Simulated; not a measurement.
**Run report: Ra⁺, atomic calculation**

Ra⁺, configuration [Rn] 7s1. Computed at this level: Dirac Kohn-Sham, BLYP, spin-unpolarised, spherical densities, finite nucleus (a radial solver).

**Input**
```
Z 88
configuration [Rn] 7s1
relativity Dirac
functional b88,lyp
spin unpolarised
j_filling average
nucleus finite rms 5.7211 fm
c 137.035999084
mesh_end 5
max_iterations 79
```

Energies in input and log are in hartree, lengths in bohr (the nuclear radius in fm).

Launched within a batch (the task file carries these settings):
```bash
python <driver script> task.json out
```

**Output**
```
1s1/2   1   2.0000       -3818.67659478
2s1/2   1   2.0000        -701.21045756
2p1/2   1   2.0000        -675.70624068
2p3/2   1   4.0000        -562.67490205
3s1/2   1   2.0000        -173.96774616
3p1/2   1   2.0000        -162.27001990
3p3/2   1   4.0000        -136.54281717
3d3/2   1   4.0000        -117.51155282
3d5/2   1   6.0000        -112.17529511
4s1/2   1   2.0000         -42.72774561
4p1/2   1   2.0000         -37.51069655
4p3/2   1   4.0000         -30.96049466
4d3/2   1   4.0000         -22.50978180
4d5/2   1   6.0000         -21.29299264
4f5/2   1   6.0000         -10.23008574
4f7/2   1   8.0000          -9.92760367
5s1/2   1   2.0000          -8.95645482
5p1/2   1   2.0000          -7.01278270
5p3/2   1   4.0000          -5.57468412
5d3/2   1   4.0000          -2.74911760
5d5/2   1   6.0000          -2.54543315
6s1/2   1   2.0000          -1.38784814
6p1/2   1   2.0000          -0.87645354
6p3/2   1   4.0000          -0.66922912
7s1/2   1   1.0000          -0.04191060
Etot -25039.509890137248
Ekin 29963.506966614368
Encl -64001.04134620606
Eh 9440.762310206756
Exc -442.73782075230974
err 1.6442852616194188e-08
it 14
```

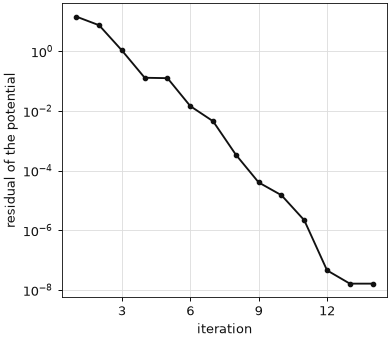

**Figure 1.** Convergence: residual of the potential against the iteration. The residual falls almost steadily, with no more than small rises or pauses. It goes from 15 to 1.6×10⁻⁸ in 14 steps.

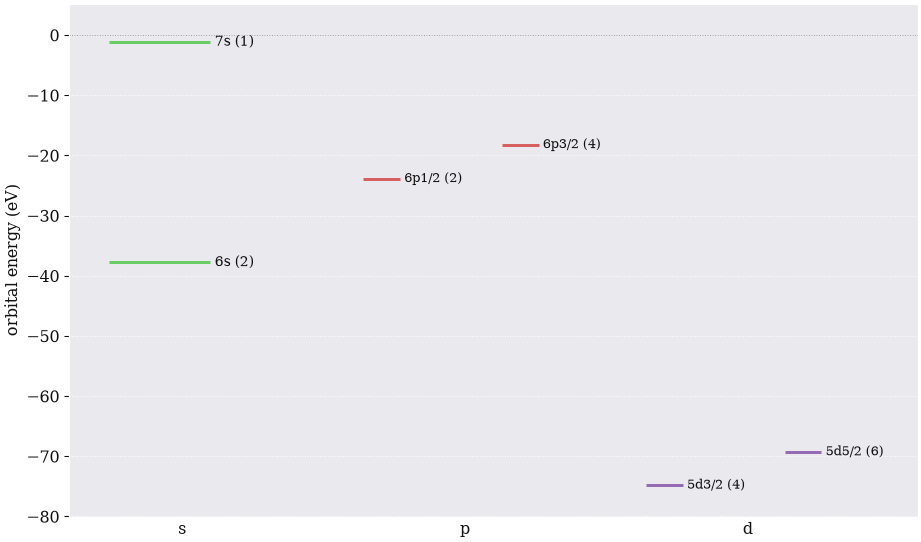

**Figure 2.** The outer levels are drawn by angular momentum (occupations in brackets, the lower j at the left of each column). They are the filled levels of this odd run. The highest occupied level is 7s at −1.14 eV. From the top down the occupied levels run 7s (−1.14 eV), 6p3/2 (−18.2 eV), 6p1/2 (−23.8 eV), 6s (−37.8 eV), 5d5/2 (−69.3 eV), 5d3/2 (−74.8 eV). Spin-orbit splittings: 6p 5.64 eV, 5d 5.54 eV.

**Outcome**

| quantity | value |
| --- | --- |
| outcome | converged |
| total energy | −25039.5099 hartree |
| kinetic energy | 29963.5070 hartree |
| electron–nucleus energy | −64001.0413 hartree |
| Hartree energy | 9440.7623 hartree |
| exchange–correlation energy | −442.737821 hartree |
| radius at density 0.001 e/bohr³ | 4.32 bohr |
| SCF iterations | 14 |
| hardware | 1 thread of Intel Xeon, 163 GiB of memory available, shared host |

**What is odd here**

A numerical setting was moved from its usual value: mesh end rmax = 5. The program ran to the end. Its total energy differs from that of the same run with the usual input (−25039.73449 hartree) by +0.22 hartree, so its numbers aren't those of the free atom or ion.

Run times: of two timed runs behind this, the shorter needed 0.26 s of wall time and the longer 0.27 s, on one thread of Intel Xeon Platinum 8488C. The machines were shared with other jobs.
